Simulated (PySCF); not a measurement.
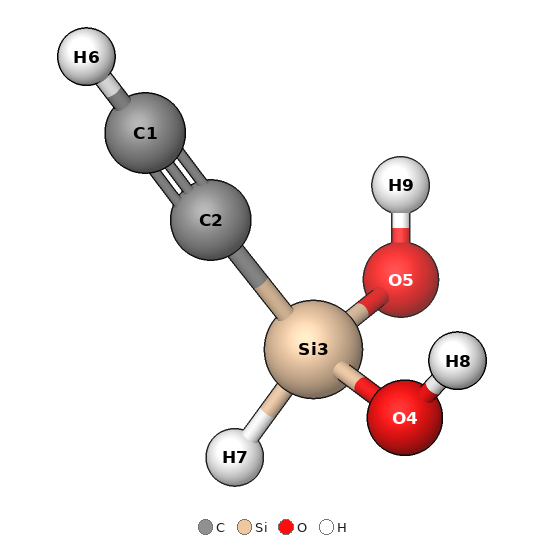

Computed geometry: PBE0-D3(BJ)/def2-SVP optimisation. No frequency run is at hand to confirm it as a minimum. Properties computed with delta-SCF UKS SCAN, pcX-2 on the ionised atom, pcseg-1 elsewhere, spin-free X2C (PySCF 2.14.0).

Give the core-electron binding energies (to vacuum; p and d levels without spin–orbit splitting) of C1 1s, C2 1s, Si3 1s, Si3 2p, O4 1s.

```csv
atom,level,binding energy (eV)
C1,1s,291.0
C2,1s,290.6
Si3,1s,1848.3
Si3,2p,108.4
O4,1s,538.8
```

Run time: the PySCF run behind this (9 atoms in its input) took 25 s of wall time on one thread (processor not recorded).
